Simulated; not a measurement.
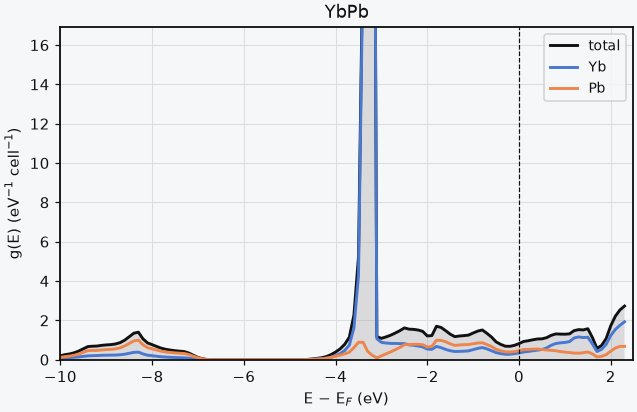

Write a caption that states what the plot shows.

Density of states of YbPb, space group P4/mmm, 2 atoms in the cell, CuAu type. Level of theory: DFT PBE+U by linear response, scalar-relativistic, plane waves, PAW, no spin polarisation, 8×8×6 k mesh, 420 eV cutoff. Energies are counted from the Fermi level. The partial curves are projected on Löwdin-orthogonalised atomic shells.

It is a metal. The density of states at the Fermi level is about 0.82 per eV and cell (mean within 0.25 eV), or 0.41 per atom. By projected weight, the states within 0.3 eV of the Fermi level are Pb (55 %) and Yb (45 %).

Spin-orbit coupling is left out, which matters for Pb and Yb.

Time and hardware: the run behind this (2 atoms in its input) needed 51 s of wall time on 4 threads of Arm Neoverse V1, with a peak memory of 0.63 GiB. The host was shared, and the program was a development build.
